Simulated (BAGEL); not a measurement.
# GeSiH6 (SMILES [SiH3][GeH3]) at HF/3-21G (density fitting with qzvpp-jkfit)

Aim: the energy change on altering one bond length of GeSiH6 at HF/3-21G (density fitting with qzvpp-jkfit), from 2 runs. 

The calculation is run with BAGEL 1.2.2.

2 further runs of the same task are left out: 2 set aside as unsound or not needed.

**1. The molecule**

GeSiH6: 8 atoms, total charge 0, spin state singlet. As SMILES, `[SiH3][GeH3]`. Geometry: relaxed at PBE0-D4/def2-TZVP.

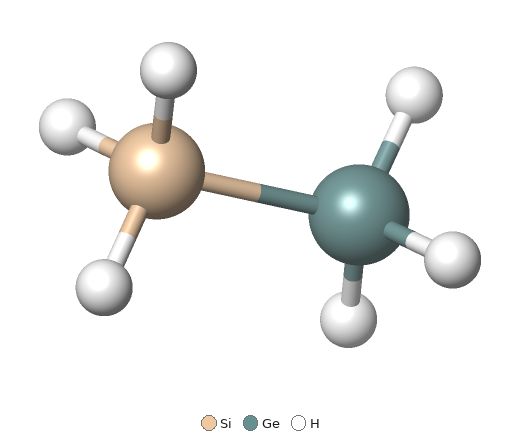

The structure, seen from a chosen angle (silicon light orange, germanium teal, hydrogen white).

**2. The energy at HF/3-21G (density fitting with qzvpp-jkfit)**

Input file hf.json:

```json
{ "bagel": [

{
  "title": "molecule",
  "basis": "3-21g",
  "df_basis": "qzvpp-jkfit",
  "angstrom": true,
  "geometry": [
    { "atom": "Si", "xyz": [      -0.516700,       0.386500,      -1.010200 ] },
    { "atom": "Ge", "xyz": [       0.529700,      -0.393800,       0.977400 ] },
    { "atom": "H", "xyz": [      -1.894900,       0.857200,      -0.710900 ] },
    { "atom": "H", "xyz": [      -0.590800,      -0.708400,      -2.013300 ] },
    { "atom": "H", "xyz": [       0.260800,       1.514500,      -1.587400 ] },
    { "atom": "H", "xyz": [       0.619100,       0.733600,       2.019400 ] },
    { "atom": "H", "xyz": [       1.954300,      -0.890500,       0.679100 ] },
    { "atom": "H", "xyz": [      -0.269300,      -1.556200,       1.590100 ] }
  ]
},

{ "title": "hf" },

{ "title": "print", "file": "orbitals.molden", "orbitals": true }

]}
```

Run with:

```console
$ BAGEL_NUM_THREADS=1 BAGEL hf.json > hf.out
```

The program printed:

```text
* using 1 threads per process

  ===============================================================
  ===============================================================

  *** Geometry ***

  { "atom" : "Si", "xyz" : [     -0.976421,      0.730379,     -1.909001 ] },
  { "atom" : "Ge", "xyz" : [      1.000988,     -0.744174,      1.847018 ] },
  { "atom" : "H", "xyz" : [     -3.580842,      1.619873,     -1.343406 ] },
  { "atom" : "H", "xyz" : [     -1.116450,     -1.338682,     -3.804586 ] },
  { "atom" : "H", "xyz" : [      0.492841,      2.861990,     -2.999751 ] },
  { "atom" : "H", "xyz" : [      1.169929,      1.386303,      3.816113 ] },
  { "atom" : "H", "xyz" : [      3.693092,     -1.682801,      1.283313 ] },
  { "atom" : "H", "xyz" : [     -0.508903,     -2.940792,      3.004854 ] },

  Number of auxiliary basis functions:      502

  Since a DF basis is specified, we compute 2- and 3-index integrals:
    o Being stored without compression. Storage requirement is 0.009 GB

  Number of basis functions:       47
  Number of electrons      :       52

    * METHOD: MOLECULE                             0.15

  *** RHF ***

  === Nuclear Repulsion ===
   172.8483541944

      * DIIS with orbital gradients will be used.

  === RHF iteration (3-21g) ===
      0      -2356.15264979          0.00701224           0.03
      1      -2356.17518231          0.00180192           0.03
      2      -2356.17647322          0.00019735           0.03
      3      -2356.17650015          0.00002606           0.03
      4      -2356.17650093          0.00000334           0.03
      5      -2356.17650095          0.00000089           0.03
      6      -2356.17650095          0.00000019           0.03
      7      -2356.17650095          0.00000001           0.03
      8      -2356.17650095          0.00000000           0.03
    * SCF iteration converged.

    * Permanent dipole moment:
           (   -0.012925,     0.010172,    -0.024812) a.u.

    * METHOD: HF                                   0.39

    * METHOD: PRINT                                0.00

  ===============================================================
```

Run time: 0.7 s. Hardware: 1 thread of Arm Neoverse V2, shared host; peak memory 0.082 GiB.

**3. The distorted shape at the same level**

Input file hf.json:

```json
{ "bagel" : [

{
  "title" : "molecule",
  "basis" : "3-21g",
  "df_basis" : "qzvpp-jkfit",
  "angstrom" : "true",
  "geometry" : [
    { "atom" : "Si", "xyz" : [      -0.905431,      -0.177473,      -0.721614 ] },
    { "atom" : "Ge", "xyz" : [       0.140969,      -0.957773,       1.265986 ] },
    { "atom" : "H", "xyz" : [      -2.283631,       0.293227,      -0.422314 ] },
    { "atom" : "H", "xyz" : [      -0.979531,      -1.272373,      -1.724714 ] },
    { "atom" : "H", "xyz" : [       0.260800,       1.514500,      -1.587400 ] },
    { "atom" : "H", "xyz" : [       0.230369,       0.169627,       2.307986 ] },
    { "atom" : "H", "xyz" : [       1.565569,      -1.454473,       0.967686 ] },
    { "atom" : "H", "xyz" : [      -0.658031,      -2.120173,       1.878686 ] }
  ]
},

{
  "title" : "hf"
},

{
  "title" : "print",
  "file" : "orbitals.molden",
  "orbitals" : "true"
}

]}
```

Run with:

```console
$ BAGEL_NUM_THREADS=1 BAGEL hf.json > hf.out
```

The program printed:

```text
* using 1 threads per process

  ===============================================================
  ===============================================================

  *** Geometry ***

  { "atom" : "Si", "xyz" : [     -1.711017,     -0.335375,     -1.363653 ] },
  { "atom" : "Ge", "xyz" : [      0.266393,     -1.809929,      2.392367 ] },
  { "atom" : "H", "xyz" : [     -4.315437,      0.554119,     -0.798058 ] },
  { "atom" : "H", "xyz" : [     -1.851045,     -2.404436,     -3.259237 ] },
  { "atom" : "H", "xyz" : [      0.492841,      2.861990,     -2.999751 ] },
  { "atom" : "H", "xyz" : [      0.435334,      0.320549,      4.361461 ] },
  { "atom" : "H", "xyz" : [      2.958497,     -2.748556,      1.828662 ] },
  { "atom" : "H", "xyz" : [     -1.243498,     -4.006546,      3.550202 ] },

  Number of auxiliary basis functions:      502

  Since a DF basis is specified, we compute 2- and 3-index integrals:
    o Being stored without compression. Storage requirement is 0.009 GB

  Number of basis functions:       47
  Number of electrons      :       52

    * METHOD: MOLECULE                             0.16

  *** RHF ***

  === Nuclear Repulsion ===
   170.2569022182

      * DIIS with orbital gradients will be used.

  === RHF iteration (3-21g) ===
      0      -2356.07244595          0.00741821           0.03
      1      -2356.09873842          0.00212336           0.03
      2      -2356.10041220          0.00044967           0.03
      3      -2356.10053085          0.00005785           0.03
      4      -2356.10053319          0.00001267           0.03
      5      -2356.10053332          0.00000338           0.03
      6      -2356.10053333          0.00000074           0.03
      7      -2356.10053333          0.00000015           0.03
      8      -2356.10053333          0.00000004           0.03
      9      -2356.10053333          0.00000001           0.03
    * SCF iteration converged.

    * Permanent dipole moment:
           (    0.150325,     0.346988,    -0.266382) a.u.

    * METHOD: HF                                   0.43

    * METHOD: PRINT                                0.00

  ===============================================================
```

It took 0.74 s on 1 thread of Arm Neoverse V2, shared host; peak memory 0.082 GiB.

**4. What came out**

At HF/3-21G (density fitting with qzvpp-jkfit):

| quantity | value |
| --- | --- |
| first shape: total energy | -2356.17650 Eh |
| first shape: dipole moment | 0.08 D |
| first shape: HOMO energy | -10.84 eV |
| first shape: LUMO energy | 3.84 eV |
| first shape: HOMO–LUMO gap | 14.68 eV |
| distorted shape: total energy | -2356.10053 Eh |
| distorted shape: dipole moment | 1.18 D |
| distorted shape: HOMO energy | -10.09 eV |
| distorted shape: LUMO energy | 1.84 eV |
| distorted shape: HOMO–LUMO gap | 11.93 eV |
| energy change with the Si1–H5 bond stretched from 1.487 to 2.230 Å | 2.067 eV |

What this shows: With the Si1–H5 bond stretched from 1.487 to 2.230 Å the energy rises by 2.07 eV (199 kJ/mol). The first shape isn't relaxed at this level, so the change isn't measured from a minimum.
